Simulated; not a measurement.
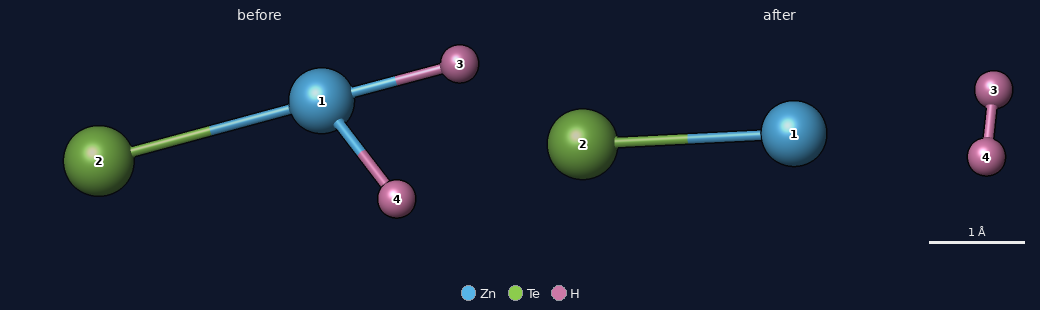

The structure of ZnH2Te before (left) and after (right) a relaxation, at one scale.

A ball-and-stick model, seen at a tilt.

Level of theory: RKS PBE-D4/def2-SVP. (force threshold 0.03 eV/Å; at most 250 steps)

### Summarise the run.

H4 moves most after the best rigid fit: 0.86 Å. By element the largest moves are H 0.86 Å, Zn 0.61 Å, Te 0.48 Å. Among the contacts that change: H3–H4 1.635 → 0.780 Å, Zn1–H4 1.530 → 2.216 Å, Zn1–H3 1.542 → 2.219 Å, Zn1–Te2 2.488 → 2.353 Å. New bonds form, among them: H3–H4 (1.64 → 0.78 Å). Bonds break, among them: Zn1–H3 (1.54 → 2.22 Å), Zn1–H4 (1.53 → 2.22 Å). After 11 geometry steps the energy has fallen by 29.0 kcal/mol. Largest force component: 2 eV/Å at the start, 0.019 eV/Å at the end.

Run time: the run behind this (4 atoms in its input) needed 11 s on 2 threads of Intel Xeon 6975P-C. The host was shared, so the time is rough. The program was a development build.
